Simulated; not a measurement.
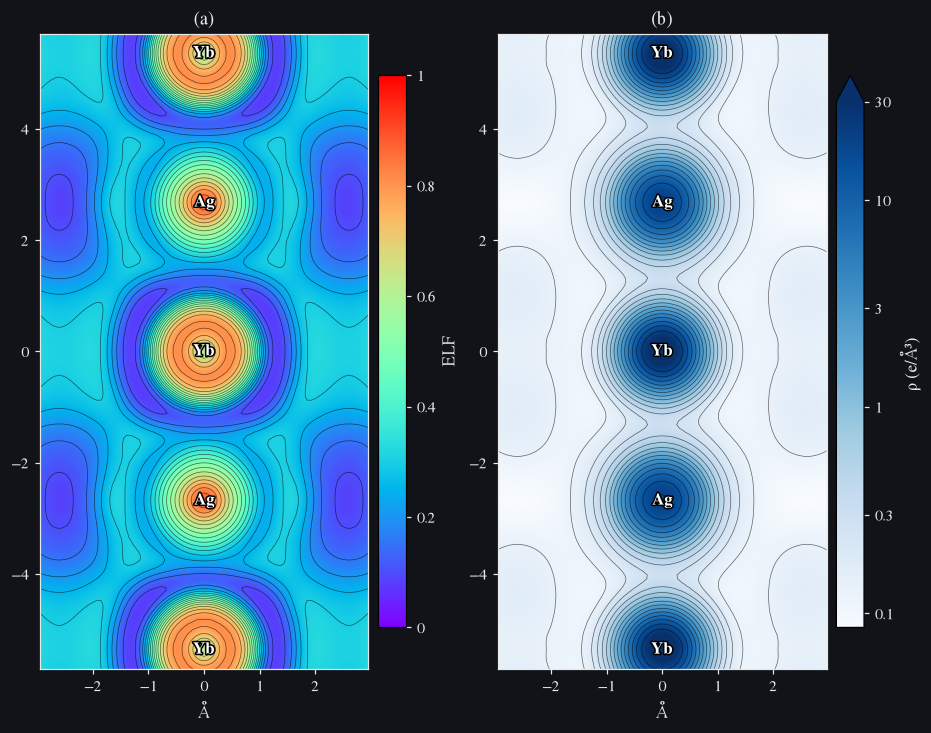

The picture shows: YbAg. (a) ELF; (b) valence pseudo-density on the (100) plane of the conventional cell.

Space group R-3m; a generated structure, not necessarily the stable one; built by placing these elements on a known structure type; changed on purpose from its base cell (equal engineering shear yz, xz and xy -0.1100, equal normal strain along x, y and z -0.0250); computed pressure about 9 GPa in this cell; computed without spin polarisation; no Hubbard U on the f states and no spin–orbit coupling.

Level of theory: DFT PBEsol, scalar-relativistic, plane waves, PAW.

The density is the valence pseudo-density of a PAW calculation; it isn't the true density close to the nuclei.

What does the map show?

The section cuts through Yb and Ag sites. Yb–Ag (2.68 Å): ρ at the midpoint is about 0.3 e/Å³; the ELF is about 0.15 at the midpoint (no localised pair shows between them). Between the atoms the lowest density in this plane is 0.09 e/Å³. The features right at Yb and Ag lie inside the PAW spheres, where the map follows smoothed inner orbitals and isn't to be read closely.

Does the calculation give a band gap?

It is gapless in this calculation (a metal or semimetal).

The PBEsol single point behind this (2 atoms in its input) needed 7.5 s of wall time on 2 threads of Arm Neoverse V1, with a peak memory of 0.45 GiB. Command: `dft run input.yaml --threads 2 --pin off --max-ram 5120MiB --backend cpu --events-out ev --progress --plain --runs-dir out`. The host was shared, and the program was a development build.
